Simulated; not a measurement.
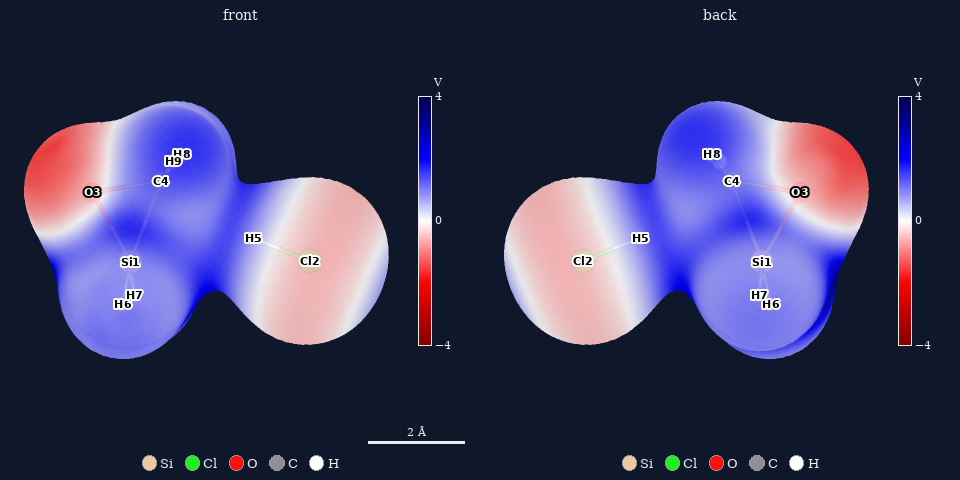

The picture shows: CH$_{4}$OSi···HCl. The molecular electrostatic potential painted on the density surface at 0.004 e/bohr³, seen from the front and from behind; red is negative and blue positive.

The product side of a reaction path; geometry: PBE0-D4/def2-TZVP.

All numbers below come from RKS PBE0-D4/def2-TZVPP.

```xyz
9

Si   -1.1394   -0.0722   -0.1274
Cl    1.8597   -2.1175    0.9109
O    -0.8993    1.5011   -0.5907
C     0.3928    0.9062   -0.2334
H     1.1999   -1.0824    0.4989
H    -1.8182   -0.2956    1.1645
H    -1.5088   -1.0345   -1.1843
H     1.0702    0.8260   -1.0818
H     0.8430    1.3688    0.6432
```

Where is the surface potential most negative and most positive?

Answer. The most negative region (about −1.4 V, or −32 kcal/mol for a unit charge) lies over O3, the most positive (about +3.0 V, or +69 kcal/mol for a unit charge) over Si1. Cl2 shows a σ-hole: about +0.7 V, or +16 kcal/mol for a unit charge at the tip opposite its bond, against about −0.5 V, or −12 kcal/mol for a unit charge on its flanks. O3 is a likely acceptor of a hydrogen bond.

Cost: the PBE0-D4/def2-TZVPP run behind this (9 atoms in its input) took 2 s on 4 threads of Arm Neoverse V2. Launch command: `dft run in.yaml --threads 4 --pin off --events-out ev --progress --plain --max-ram 9574MiB`. The host was shared with other jobs. The program was a development build.
